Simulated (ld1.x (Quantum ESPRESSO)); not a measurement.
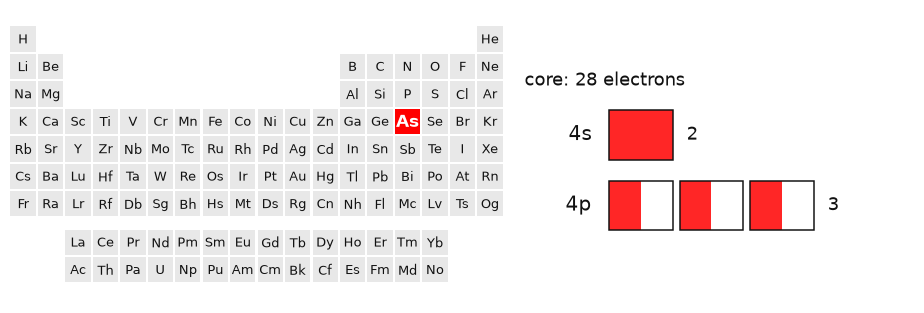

**Figure 1.** Left, the place of arsenic in the periodic table; right, the valence shells of the reference configuration: a box for each of the 2l + 1 orbitals, shaded by the share of the shell that is filled, with the electron count at the right.

**Run report: As, pseudopotential generation**

System: arsenic (As, Z = 33), core [Ar] 3d10, reference valence 4s2 4p3, valence charge 5.
Method: PAW potential, PBE, scalar-relativistic, made with ld1.x (Quantum ESPRESSO) 7.5.

**Input file**
```
 &input
   title='As', zed=33., rel=1, dft='PBE', iswitch=3,
   config='[Ar] 3d10 4s2 4p3 4d-2',
   nld=3, rlderiv=1.80, eminld=-3.0, emaxld=5.0, deld=0.02
 /
 &inputp
   pseudotype=3, lpaw=.true., tm=.true., lloc=-2, rcloc=1.55,
   nlcc=.true., new_core_ps=.true., rcore=1.35,
   which_augfun='BESSEL', rmatch_augfun=1.15,
   file_pseudopw='As.UPF', file_wfcaegen='ae.wfc', file_wfcncgen='nc.wfc', file_beta='beta', file_chi='chi', file_wfcusgen='us.wfc'
 /
6
4S  1  0   2.00   0.00  1.30  1.65  0.0
4S  1  0   0.00  -0.60  1.30  1.65  0.0
4P  2  1   3.00   0.00  1.30  1.45  0.0
4P  2  1   0.00   1.40  1.30  1.45  0.0
4D  3  2  -2.00   0.10  1.45  1.60  0.0
4D  3  2  -2.00   2.55  1.45  1.60  0.0
 &test
   configts(1)='4s2 4p3'
 /
```

Launched with:
```bash
ld1.x < As.in > As.out
```

**Log**
```
     Program LD1 v.7.5
     --------------------------- All-electron run ----------------------------

     As
     scalar relativistic calculation

     atomic number is 33.00
     dft =PBE   lsd =0 sic =0 latt =0  beta=0.20 tr2=1.0E-14
     Exchange-correlation= PBE
                           (   1   4   3   4   0   0   0)
     mesh =1209 r(mesh) =  99.83237 a.u. xmin = -7.00 dx = 0.01250
     1 Ry =  13.60569312 eV, c = 137.03599908

     n l     nl                  e(Ry)          e(Ha)          e(eV)
     1 0     1S 1( 2.00)      -861.3695      -430.6848    -11719.5295
     2 0     2S 1( 2.00)      -109.2749       -54.6374     -1486.7602
     2 1     2P 1( 6.00)       -95.8167       -47.9084     -1303.6530
     3 0     3S 1( 2.00)       -13.9872        -6.9936      -190.3057
     3 1     3P 1( 6.00)        -9.8251        -4.9126      -133.6776
     3 2     3D 1(10.00)        -2.9874        -1.4937       -40.6457
     4 0     4S 1( 2.00)        -1.0653        -0.5326       -14.4939
     4 1     4P 1( 3.00)        -0.3818        -0.1909        -5.1949

     final scf error:  5.2E-15 reached in  40 iterations

     Etot =   -4521.616832 Ry,   -2260.808416 Ha,  -61519.731037 eV

     Ekin =    4608.673546 Ry,    2304.336773 Ha,   62704.197967 eV
     Encl =  -10898.739009 Ry,   -5449.369505 Ha, -148284.898385 eV
     Eh   =    1935.664236 Ry,     967.832118 Ha,   26336.053587 eV
     Exc  =    -167.215605 Ry,     -83.607802 Ha,   -2275.084206 eV

     normalization and overlap integrals

     s(1S/1S) =  1.000000  <r> =   0.0455  <r2> =    0.0028  r(max) =   0.0296
     s(2S/2S) =  1.000000  <r> =   0.2028  <r2> =    0.0485  r(max) =   0.1701
     s(2P/2P) =  1.000000  <r> =   0.1772  <r2> =    0.0385  r(max) =   0.1358
     s(3S/3S) =  1.000000  <r> =   0.5983  <r2> =    0.4125  r(max) =   0.5239
     s(3P/3P) =  1.000000  <r> =   0.6172  <r2> =    0.4477  r(max) =   0.5239
     s(3D/3D) =  1.000000  <r> =   0.6783  <r2> =    0.5823  r(max) =   0.4740
     s(4S/4S) =  1.000000  <r> =   1.9394  <r2> =    4.3371  r(max) =   1.6136
     s(4P/4P) =  1.000000  <r> =   2.5548  <r2> =    7.7624  r(max) =   1.9957

     ------------------------ End of All-electron run ------------------------

     --------------------- Generating PAW atomic setup --------------------

      Generating local potential from pseudized AE potential:
      Matching radius rcloc =   1.5500
      Enforcing V''(0)=0 (lloc=-2)

      Local pseudo, rcloc= 1.535 Estimated cut-off energy=    13.34 Ry

      Computing core charge for nlcc:

       r > 1.35 : true rho core
      Core charge pseudized with two Bessel functions
      Integrated core pseudo-charge :   7.93
      Wfc-us  4S rcutus= 1.654  Estimated cut-off energy=    16.36 Ry
      Wfc-us  4S rcutus= 1.654  Estimated cut-off energy=    17.07 Ry
      Wfc-us  4P rcutus= 1.460  Estimated cut-off energy=    33.00 Ry
      Wfc-us  4P rcutus= 1.460  Estimated cut-off energy=    35.15 Ry
      Wfc-us  4D rcutus= 1.614  Estimated cut-off energy=    38.58 Ry
      Wfc-us  4D rcutus= 1.614  Estimated cut-off energy=    41.49 Ry

     Required augmentation: BESSEL   radius:    1.150000
     Suggested rho cutoff for augmentation:  74.89 Ry

 %%%%%%%%%%%%%%%%%%%%%%%%%%%%%%%%%%%%%%%%%%%%%%%%%%%%%%%%%%%%%%%%%%%%%%%%%%%%%%
     Error in routine new_paw_hamiltonian (1):
     negative rho
 %%%%%%%%%%%%%%%%%%%%%%%%%%%%%%%%%%%%%%%%%%%%%%%%%%%%%%%%%%%%%%%%%%%%%%%%%%%%%%

     stopping ...
```

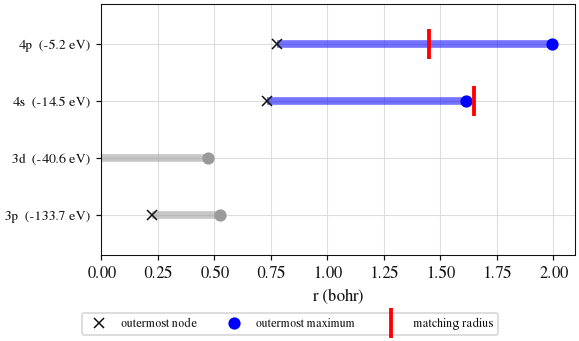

**Figure 2.** Outer shells of the all-electron reference atom: each bar runs from the outermost node (or the nucleus) to the outermost maximum of u(r); the tick is the radius chosen for the pseudo-wave. Shells without a tick have no pseudo-wave of their own. Levels, nodes and maxima are from ld1.x, scalar-relativistic.

- Radii against the shells: 4s: 1.65 bohr, outside the maximum; 4p: 1.45 bohr, between node and maximum.

**What the run reported**

```tsv
quantity	value
outcome	ended with an error
hardware	1 CPU thread, shared host
```

**What went wrong**

The generator stopped with the message “new_paw_hamiltonian: negative rho”. In words: the spherical valence density built from the smooth waves and the augmentation charge turned negative at some radius.

Run time: the calculation behind this lasted 0.18 s of wall time on one thread (processor not recorded).
